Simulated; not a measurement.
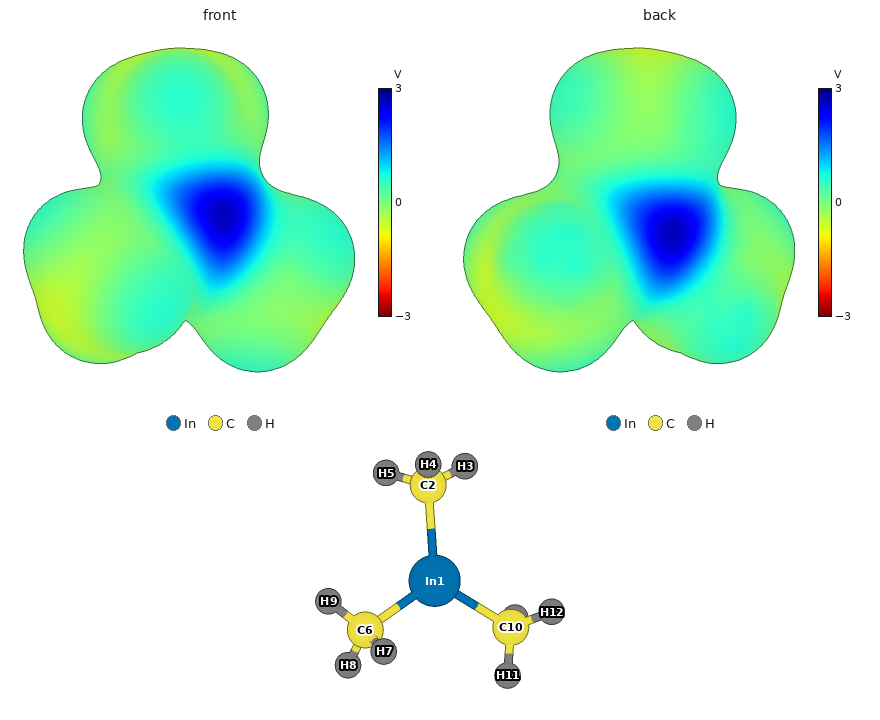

The picture shows: C$_{3}$H$_{9}$In (InMe3). The molecular electrostatic potential painted on the density surface at 0.002 e/bohr³, seen from the front and from behind; the colour scale runs from red (negative) to blue (positive). The bare structure is drawn below in the same view.

Geometry: r2SCAN-D4/def2-SVP; core potentials replace the inner electrons of In.

All numbers below come from RKS PBE0-D4/def2-TZVP.

```xyz
13

In   -0.0010   -0.0002   -0.0063
C     2.1786   -0.0163   -0.0145
H     2.5880   -1.0359   -0.0672
H     2.5582    0.4679    0.9003
H     2.5578    0.5630   -0.8719
C    -1.0753    1.8962   -0.0038
H    -1.6627    1.9901    0.9243
H    -1.7862    1.9304   -0.8452
H    -0.3971    2.7590   -0.0777
C    -1.1038   -1.8801    0.0113
H    -2.1922   -1.7258   -0.0266
H    -0.8604   -2.4467    0.9251
H    -0.8038   -2.5016   -0.8479
```

**Which sites attract a positive test charge, and which a negative one?**

A positive charge is drawn to the negative regions and a negative charge to the positive ones. The most negative region (about −0.6 V, or −14 kcal/mol for a unit charge) lies over C2, C6 and C10, the most positive (about +2.6 V, or +60 kcal/mol for a unit charge) over In1.

Timing: the PBE0-D4/def2-TZVP single point behind this (13 atoms in its input) needed 3.1 s (wall time) on 4 threads of AMD EPYC 7R43. Command: `dft run in.yaml --threads 4 --pin off --events-out ev --progress --plain --max-ram 3916MiB`. The host was shared, so the time is rough. The program was a development build.
